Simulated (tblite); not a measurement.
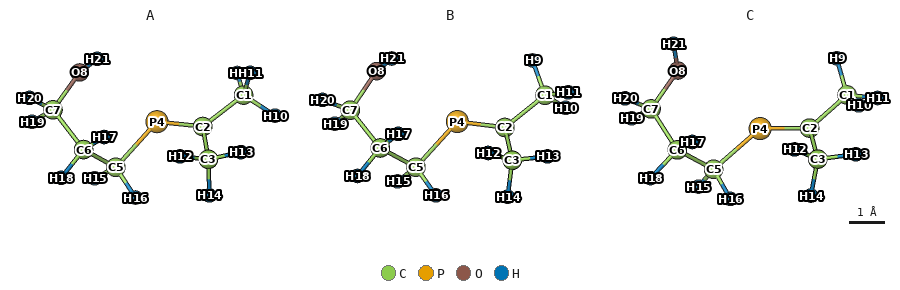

3 geometries from one relaxation of C6H13OP, in shuffled order. Style: ball-and-stick. Shown at a tilt.

Method: GFN2-xTB geometry optimisation, gas phase (tblite). 

### Put them in the order of the run, from the start to the converged end.

C, B, A. They are steps 0, 48, 109, at +98.5 kJ/mol, +10.1 kJ/mol relative to the last. After 109 geometry steps the energy has fallen by 98.5 kJ/mol. H11 moves most after the best rigid fit: 1.08 Å. Largest moves by element: H 1.08 Å, P 0.36 Å, C 0.29 Å, O 0.08 Å. Among the contacts that change: C3–H13 1.141 → 1.088 Å, P4–C5 1.833 → 1.878 Å, C1–H11 1.128 → 1.092 Å, C5–C6 1.491 → 1.527 Å. Bond angles that change, for instance: C2–P4–C5 119.6° → 102.7°, C3–C2–P4 122.7° → 127.9°, P4–C5–H15 111.4° → 106.4°. Among other motions, groups turn about C1–C2 by about 55°, C7–O8 by about 45°. The run took 0.96 s on 1 thread of Intel(R) Xeon(R) Platinum 8375C CPU @ 2.90GHz, with other jobs on the host.
